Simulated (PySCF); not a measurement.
## C7H9Cl: excited-state calculation

System: C7H9Cl.
Method: TDDFT PBE0/pcSseg-0, vertical, gas phase, core orbitals frozen in the response (PySCF 2.14.0).

The geometry comes from this level: GFN2-xTB. It belongs to a series of runs on one base structure; here: PBE0/pcSseg-0; 1 states; guess huckel.

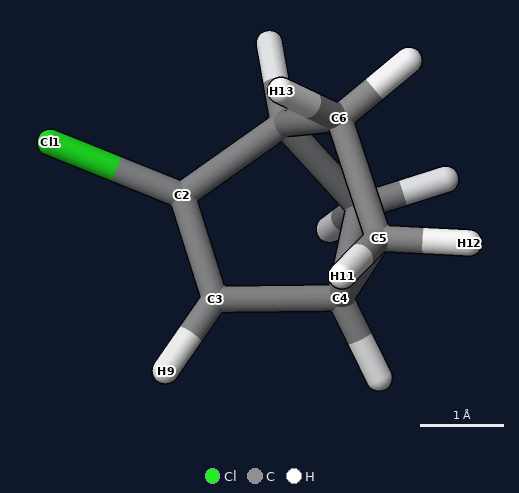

*The structure (stick view, seen at a tilt; atoms are numbered from 1 in the order of the input).*

Bond lengths as drawn: C–C 1.33 to 1.55 Å, C–Cl 1.71 Å and C–H 1.07 to 1.09 Å.

## Input file
```
{"job": {"kind": "uv", "xc": "PBE0", "basis": "pcSseg-0", "nstates": 1, "ntriplets": 0, "tda": false, "scf": {"guess": "huckel"}}, "charge": 0, "multiplicity": 1}
Cl     2.453847    -2.023711     0.424144
C      1.288955    -0.876510    -0.078471
C      1.479157     0.373987    -0.484566
C      0.106667     0.961066    -0.705826
C     -0.505051     1.145511     0.703209
C     -0.708757    -0.304485     1.181101
C     -0.195788    -1.139376    -0.016061
C     -0.660715    -0.274544    -1.191717
H      2.401317     0.915114    -0.573864
H      0.072087     1.848952    -1.331558
H      0.161649     1.709236     1.353571
H     -1.451755     1.680822     0.636745
H     -0.150585    -0.526843     2.088906
H     -1.760807    -0.519979     1.363002
H     -0.490653    -2.184722    -0.002680
H     -1.739217    -0.131105    -1.222298
H     -0.307349    -0.641381    -2.153547
```

The first line tells a small driver script what to run in PySCF; the rest is the geometry in Å.

Run on 1 CPU thread, shared host.

Command:
```bash
OMP_NUM_THREADS=1 python <driver script> task.json out
```

## Log
```
final grid: 138552 points
cycle   1  E = -724.8383567635  dE =  2.418e+00  |g| = 4.635e+00  |ddm| = 1.587e+01
cycle   2  E = -701.3225983442  dE =  2.352e+01  |g| = 8.372e+00  |ddm| = 3.957e+01
cycle   3  E = -730.4016517260  dE = -2.908e+01  |g| = 1.053e+00  |ddm| = 3.828e+01
cycle   4  E = -730.2727393439  dE =  1.289e-01  |g| = 1.347e+00  |ddm| = 3.649e+00
cycle   5  E = -730.7215337450  dE = -4.488e-01  |g| = 1.584e-01  |ddm| = 1.847e+00
cycle   6  E = -730.7258789129  dE = -4.345e-03  |g| = 9.490e-02  |ddm| = 3.995e-01
cycle   7  E = -730.7282193132  dE = -2.340e-03  |g| = 6.616e-03  |ddm| = 1.330e-01
cycle   8  E = -730.7282280483  dE = -8.735e-06  |g| = 3.026e-03  |ddm| = 1.310e-02
cycle   9  E = -730.7282302815  dE = -2.233e-06  |g| = 6.727e-04  |ddm| = 5.263e-03
cycle  10  E = -730.7282303875  dE = -1.060e-07  |g| = 1.801e-04  |ddm| = 1.214e-03
cycle  11  E = -730.7282303961  dE = -8.538e-09  |g| = 4.261e-05  |ddm| = 4.063e-04
cycle  12  E = -730.7282303965  dE = -4.541e-10  |g| = 1.044e-05  |ddm| = 1.060e-04
converged SCF energy = -730.7282303965

Static polarisability (au): isotropic 68.378, principal 56.311 64.863 83.960

Singlet excitations
state   eV       nm        f      main configurations
  1   6.7420    183.9   0.16509   H->L 0.91
```

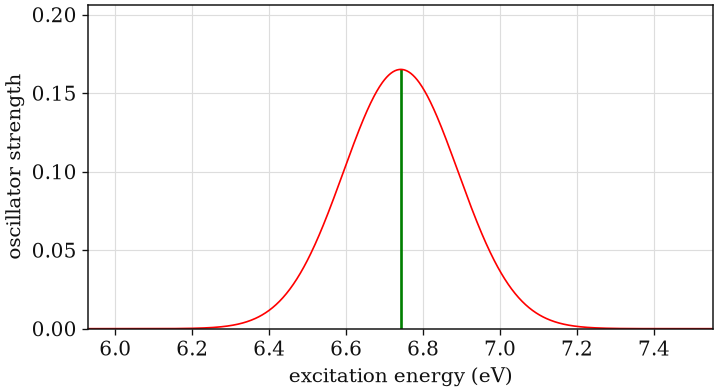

*Computed excitations as sticks (degenerate states added up, dark ones marked on the axis), with a Gaussian envelope of 0.35 eV full width at half maximum, scaled to the tallest.*

Of the 1 states the lowest lies at 6.74 eV (f = 0.165); the strongest line is at 6.74 eV, or 184 nm (f = 0.165).

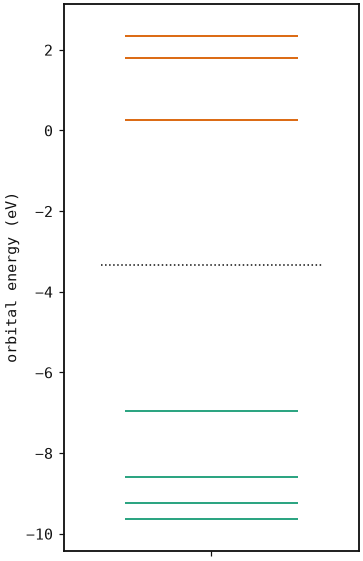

*Orbital energies near the frontier; the dotted line parts filled from empty levels, and levels within 0.02 eV of each other stand side by side.*

Highest filled −6.95 eV, lowest empty 0.25 eV, 7.20 eV apart.

## Key numbers

```csv
quantity,value
outcome,converged
total energy,−730.728230 hartree
HOMO,−6.95 eV
LUMO,0.25 eV
dipole moment,2.04 D
mean polarisability,68.38 a.u.
lowest excitation,6.74 eV
wall time,11 s
peak memory,0.58 GiB
```

## Remarks

Settings chosen away from the usual ones: PBE0/pcSseg-0; 1 states; guess huckel.

Hardware used: one thread of Arm Neoverse V2. The machine was shared with other jobs.
